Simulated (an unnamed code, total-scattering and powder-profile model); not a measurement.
# A powder scan of SrRhS3

Simulated profile: kinematic lines, pseudo-Voigt shape with a Gaussian part from the instrument and a Lorentzian part 0.9λ/(D cos θ) + 4ε tan θ from the sample; no absorption or asymmetry.

Set-up: Cu Kα1+Kα2 X-rays, λ = 1.5406 Å (Kα1); 5° to 110° in steps of 0.013°; instrument width H² = U tan²θ + V tan θ + W with U = 0.00486, V = -0.00769, W = 0.0119 deg²; strongest peak 100000 counts, Poisson noise, background 1 % of it at low angle. The phase is pure SrRhS3. The structure is made up (other elements in a known structure type) and was relaxed with DFT (PBEsol) in that symmetry; it need not be stable. Peaks picked from the smoothed scan:

```csv
2θ (°),height,FWHM (°)
18.983,14.7,0.208
26.968,100.0,0.218
33.184,9.6,0.232
38.501,55.9,0.243
43.256,4.3,0.259
47.623,33.1,0.270
55.566,29.1,0.293
59.265,1.5,0.317
62.815,11.8,0.319
66.264,2.1,0.332
69.622,8.1,0.346
76.127,11.1,0.377
82.459,3.3,0.401
85.599,0.6,0.420
88.709,4.9,0.433
91.822,0.7,0.464
94.936,8.3,0.279
95.236,4.8,0.091
101.224,2.2,0.280
107.654,6.1,0.297
108.034,3.5,0.124
```

Picked widths are read at half the prominence, so those of peaks with close neighbours or at the end of the range are artefacts. Some picked peaks are Kα2 partners.

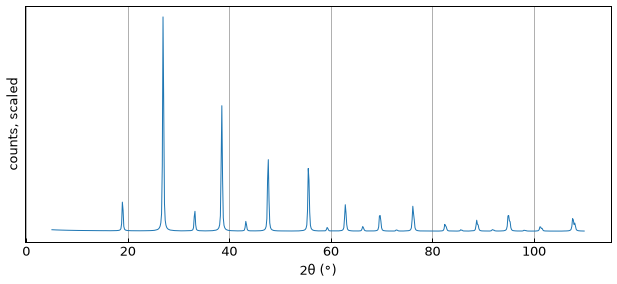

**Task.** Index the well-separated peaks and refine the cell.

On cubic axes (1/d² = (h² + k² + l²)/a²) the peaks free of neighbours at other d are 18.983° = 100, 26.968° = 110, 33.184° = 111, 38.501° = 200, 43.256° = 210, 47.623° = 211, 55.566° = 220, 59.265° = 221+300, 62.815° = 310, 66.264° = 311, 69.622° = 222, 76.127° = 321, 82.459° = 400, 88.709° = 411+330, 94.936° = 420, 101.224° = 332, 107.654° = 422. Least squares on the picked positions gives a = 4.6746 Å, r.m.s. 0.0102° in 2θ. The other picked peaks are weak, overlap or lie at the end of the range, and are left out of the fit. Where Kα1 and Kα2 aren't resolved the maximum lies above the Kα1 position, which biases the cell low.

The simulation used a = 4.6748 Å in Pm-3m, with crystallites of 60 nm; 21 lines above 0.2 % of the strongest lie in the range and 21 maxima were picked. The fitted edges miss the true ones by up to 0.0003 Å.

In the true structure no condition holds for general hkl: the lattice is primitive. The space group sets no further condition on zones or rows. Absences alone leave P23, Pm-3, P432, P-43m and Pm-3m; intensities must choose among them.

Measured cost: 3.4 s on 4 threads of Intel Xeon Platinum 8375C at 2.90GHz (Ice Lake), shared host (unnamed code, cell relaxation, PBEsol, SrRhS3, 5 atoms, k-mesh 6×6×6, cutoff 420 eV).

[Logs are printed without paths, hosts, clocks, repeated set-up lines and the standing remarks that a program may print on its own settings, such as how far it seeks lower states.]

[A formula made up here can match a known compound.]
